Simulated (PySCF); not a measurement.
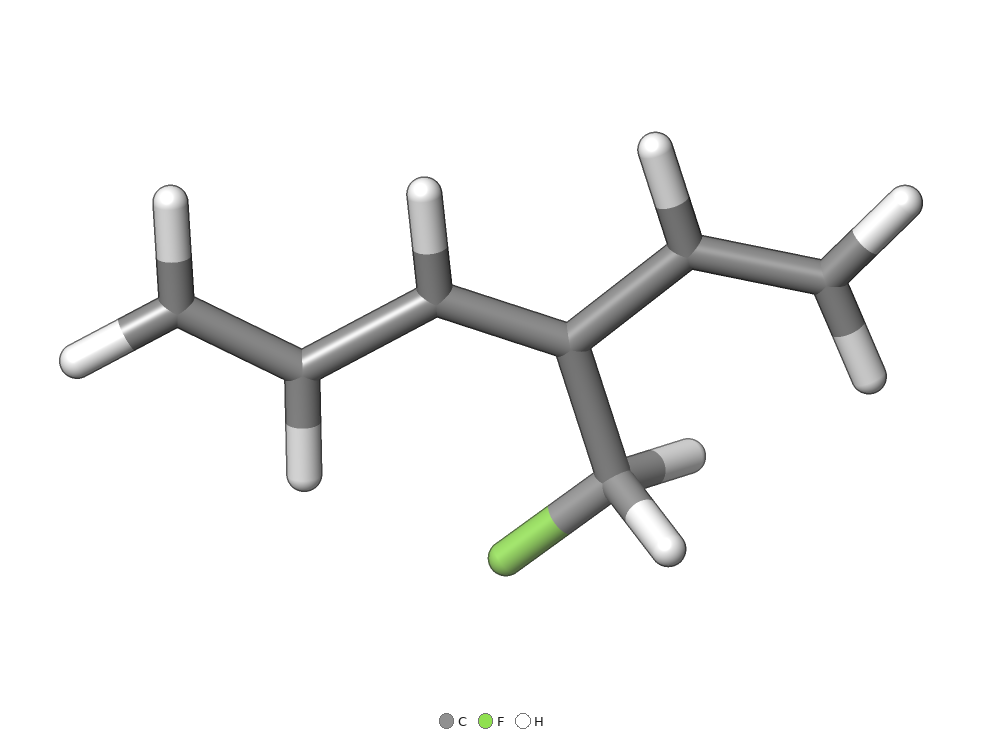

Geometry: an end point of a reaction path computed with GFN2-xTB. Properties computed with PBE0/pcSseg-1, gas phase (PySCF 2.14.0).

Give the dipole moment at this level.

Answer. 1.31 D.

What is the HOMO–LUMO gap?

Answer. 4.85 eV.

What is the HOMO energy (Kohn–Sham orbital)?

Answer. −6.38 eV.

The PBE0/pcSseg-1 NMR shielding run behind this (17 atoms in its input) needed 20 s on one thread of Intel Xeon Platinum 8581C, with a peak memory of 0.78 GiB. The host was shared, so the time is rough.
